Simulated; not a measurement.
ZrSiGeSe2 (slab)

Input

```
crystal:
  lattice:
    - [3.8376428817, 0.0, 0.0]
    - [-1.9188214408, 3.3234962262, 0.0]
    - [0.0, 0.0, 21.2756144334]
  atoms:
    - { symbol: Zr, position: [0.0, 0.0, 0.2864219496] }
    - { symbol: Se, position: [0.3333333333, 0.6666666667, 0.3613341441] }
    - { symbol: Se, position: [0.6666666667, 0.3333333333, 0.2115097552] }
    - { symbol: Si, position: [1.0, 0.5, 0.5840308148] }
    - { symbol: Ge, position: [0.6666666667, 0.8333333333, 0.5563931405] }
basis:
  ecutwfc: 420
kpoints:
  mp_grid: { grid: [9, 9, 1] }
hamiltonian:
  xc: pbe
  pseudopotentials: { kind: paw, paw: { folder: soft_1 } }
  dispersion: d3bj
scf:
  occupations: { method: gaussian, width: 0.1 }
output:
  forces: true
  eigenvalues: true
  write_density: true
  write_potential: true
  elf: true
  volumetric_format: npy
efield:
  axis: 3
  dipole_correction: true
  ramp_width: 0.04
```

Run with:

```sh
dft run input.yaml --threads 1 --pin off --max-ram 3072MiB --backend cpu --events-out ev --progress --plain --runs-dir out
```

Not relaxed (largest force 0.4 eV/Å); PAW files of the earlier set (soft_1).

These are results of an electronic-structure code, DFT PBE+D3(BJ), scalar-relativistic, plane waves, PAW, not measurements.

### What will maps of the valence pseudo-density and electron localisation function show?

Si–Ge (2.29 Å): the density is about 0.62 e/Å³ at the midpoint; the ELF peaks at about 0.90 between the atoms.

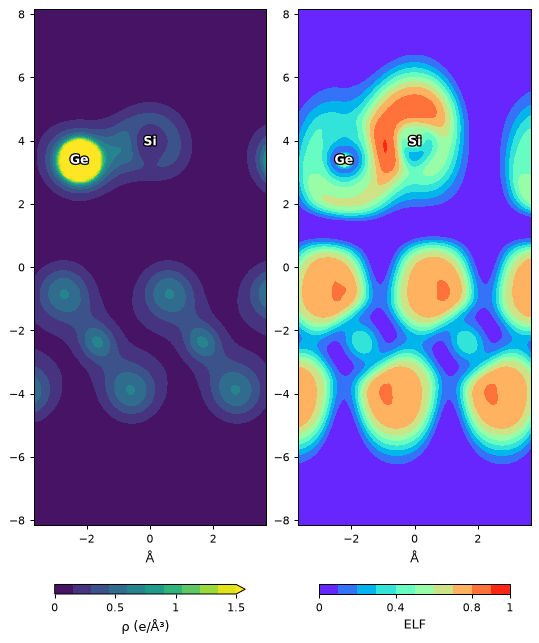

Computed valence pseudo-density and electron localisation function on the (110) plane of the calculation cell, a cut from vacuum to vacuum, in this order. 

In a PAW calculation such maps are meaningful between the atoms, not at the nuclei.

The PBE+D3(BJ) single point behind this (5 atoms in its input) took 11 s of wall time on one thread of AMD EPYC 9R45 (Zen 5), with a peak memory of 0.62 GiB. The host was shared, and the program was a development build.
